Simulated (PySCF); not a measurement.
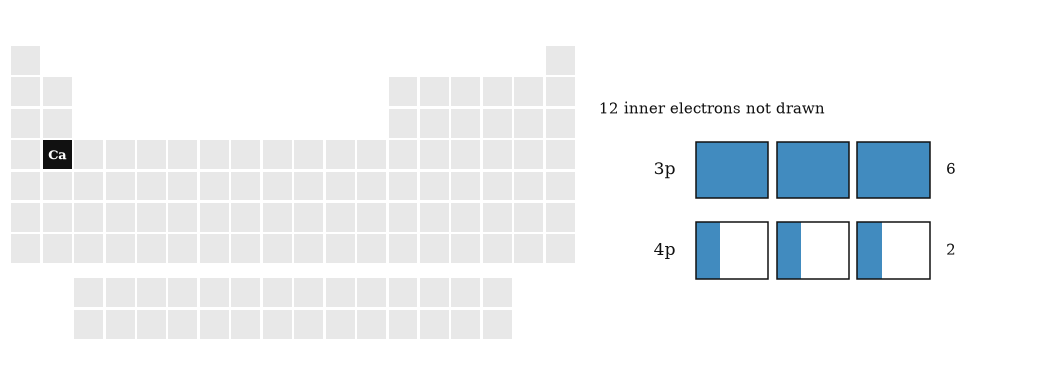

Fig. 1: Left, the place of calcium in the periodic table; right, the outer shells of the nominal configuration: a box for each of the 2l + 1 orbitals, shaded by the share of the shell that is filled, with the electron count at the right.

**Run report: Ca, atomic calculation**

- system: Ca, configuration 1s2 2s2 2p6 3s2 3p6 4p2, multiplicity 3.
- method: unrestricted M06, x2c-TZVPPall, spin-free X2C-1e, Gaussian nucleus (PySCF)

**The input**
```python
from pyscf import gto, scf, dft, mp, cc
import basis_set_exchange as bse
mol = gto.M(atom="Ca 0 0 0", charge=0, spin=2, symmetry="D2h",
            basis=gto.basis.parse(bse.get_basis("x2c-TZVPPall", elements=["Ca"], fmt="nwchem")),
            nucmod="G")
mf = dft.UKS(mol, xc="M06").sfx2c1e()
mf.irrep_nelec = {'Ag': (3, 3), 'B1u': (3, 2), 'B2u': (3, 2), 'B3u': (2, 2)}
mf.kernel()
```

The script is an equivalent of what the driver set up; the driver started from orbitals of its own, so the log can be shorter than this script's would be, and it computed the properties (radii, ⟨L²⟩, response) afterwards. It held the occupations shell by shell, which the script's counts by irreducible representation don't always enforce.

**The program's output (extracts)**
```
damping factor = 0
level_shift factor = 0
DIIS = <class 'pyscf.scf.diis.CDIIS'>
diis_start_cycle = 1
diis_space = 10
diis_damp = 0
SCF conv_tol = 1e-09
SCF conv_tol_grad = None
number electrons alpha = 11  beta = 9
XC functionals = M06
    Y. Zhao and D. G. Truhlar.,  Theor. Chem. Acc. 120, 215 (2008)
    Y. Zhao and D. G. Truhlar.,  Theor. Chem. Acc. 120, 215 (2008)
cycle= 1 E= -680.256194256027  delta_E= -0.00297  |g|= 0.0125  |ddm|= 0.181
cycle= 2 E= -680.256056055707  delta_E= 0.000138  |g|= 0.0179  |ddm|= 0.0358
cycle= 3 E= -680.256234015152  delta_E= -0.000178  |g|= 0.00447  |ddm|= 0.0231
cycle= 4 E= -680.256247789066  delta_E= -1.38e-05  |g|= 0.00229  |ddm|= 0.00576
cycle= 5 E= -680.256254404111  delta_E= -6.62e-06  |g|= 0.00351  |ddm|= 0.00387
cycle= 6 E= -680.256257671254  delta_E= -3.27e-06  |g|= 0.00277  |ddm|= 0.000644
cycle= 7 E= -680.256249199369  delta_E= 8.47e-06  |g|= 0.00268  |ddm|= 0.00266
cycle= 8 E= -680.25624790508  delta_E= 1.29e-06  |g|= 0.00279  |ddm|= 0.00057
cycle= 9 E= -680.256220024687  delta_E= 2.79e-05  |g|= 0.0203  |ddm|= 0.0133
cycle= 10 E= -680.256222937528  delta_E= -2.91e-06  |g|= 0.0215  |ddm|= 0.000794
[... 84 cycles left out ...]
cycle= 45 E= -680.253409105278  delta_E= -0.00187  |g|= 0.0597  |ddm|= 0.0359
cycle= 46 E= -680.255687255413  delta_E= -0.00228  |g|= 0.0272  |ddm|= 0.0653
cycle= 47 E= -680.256088080559  delta_E= -0.000401  |g|= 0.014  |ddm|= 0.0218
cycle= 48 E= -680.256241535592  delta_E= -0.000153  |g|= 0.00406  |ddm|= 0.0211
cycle= 49 E= -680.256252075288  delta_E= -1.05e-05  |g|= 0.00222  |ddm|= 0.00526
cycle= 50 E= -680.256252549602  delta_E= -4.74e-07  |g|= 0.00201  |ddm|= 0.00226
cycle= 51 E= -680.256252794094  delta_E= -2.44e-07  |g|= 0.00197  |ddm|= 0.000557
cycle= 52 E= -680.256252349082  delta_E= 4.45e-07  |g|= 0.00214  |ddm|= 0.00114
cycle= 53 E= -680.256252585752  delta_E= -2.37e-07  |g|= 0.00234  |ddm|= 0.000665
cycle= 54 E
```

**Outcome**

- outcome: not converged
- total energy: −680.256253 hartree
- ⟨S²⟩: 2.000
- ⟨L²⟩: 2.00
- SCF iterations: 170
- hardware: 1 CPU thread, shared host
- CPU time: 37 s (integrals apart)

**What went wrong**

The run did not meet its convergence test in 170 iterations, so its last values are not results. This is not the ground configuration of the species.
